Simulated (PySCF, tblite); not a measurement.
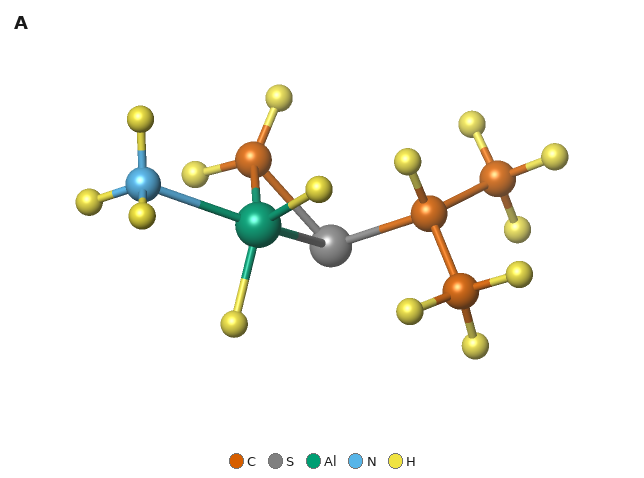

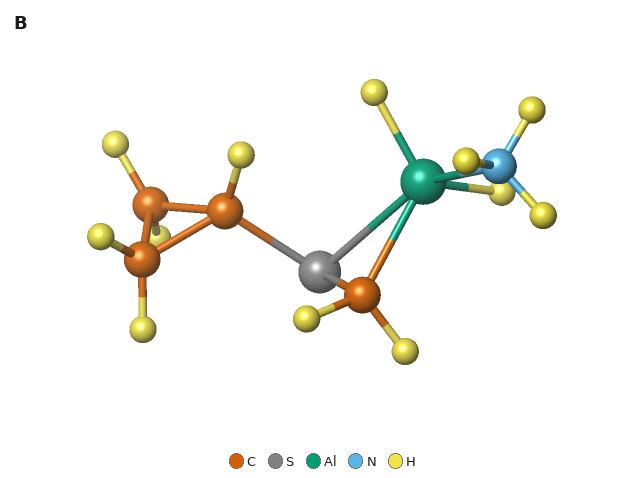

Two related species, optimised with GFN2-xTB; properties computed with PySCF 2.14.0. Both: charge 0, singlet.

Question: Identify both.

Answer: A is C4H14AlNS, B is C4H12AlNS.

Compare them. With PBE0/pcSseg-1: dipole moment (D), HOMO–LUMO gap (eV), HOMO energy (Kohn–Sham orbital) (eV), shielding of Al (ppm), Hirshfeld charge of Al (e), IAO charge of Al (e). With GFN2-xTB: mean Al–C length (Å), mean Al–H length (Å), mean Al–N length (Å), mean Al–S length (Å).

```tsv
quantity	A	B
dipole moment (D)	4.97	5.15
HOMO–LUMO gap (eV)	5.76	6.18
HOMO energy (Kohn–Sham orbital) (eV)	−5.51	−5.84
shielding of Al (ppm)	476.4	493.6
Hirshfeld charge of Al (e)	0.28	0.26
IAO charge of Al (e)	0.55	0.53
mean Al–C length (Å)	2.023	2.013
mean Al–H length (Å)	1.568	1.564
mean Al–N length (Å)	2.057	2.056
mean Al–S length (Å)	2.578	2.488
```

Each is one conformer, and GFN2-xTB frequency runs at these geometries show minima.

The geometry is semi-empirical. Around Al such bond lengths and angles can be off by a tenth of an ångström or more and by several degrees, and values that hang on the shape move with them.

Wall-clock times with 19 to 21 atoms in the input: PBE0/pcSseg-1 NMR shielding in PySCF (2 runs), 26 to 33 s each. They ran on one thread of Arm Neoverse V2. Each time covers all that its run computed. The hosts were shared with other jobs, which can slow a run.
